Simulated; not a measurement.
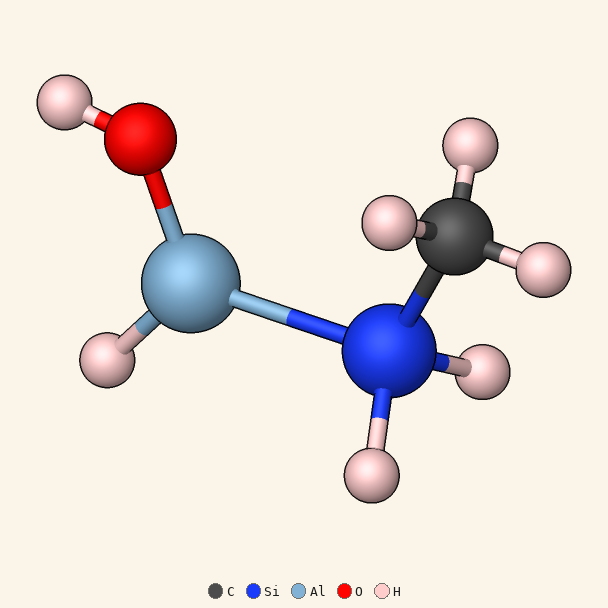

(Drawn from a calculation with the program.)

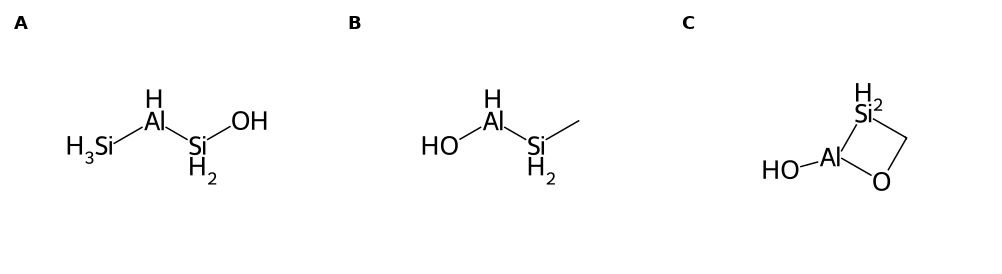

Question: Which structural formula matches the 3D model?

Answer: B, `C[SiH2][AlH][OH]`.

Timing: 3 timed runs behind this (inputs of 10 to 11 atoms) took 24 to 37 s of wall time each, on 2 to 4 threads of Arm Neoverse V1 or Intel Xeon Platinum 8488C. The hosts were shared with other jobs. The program was a development build.
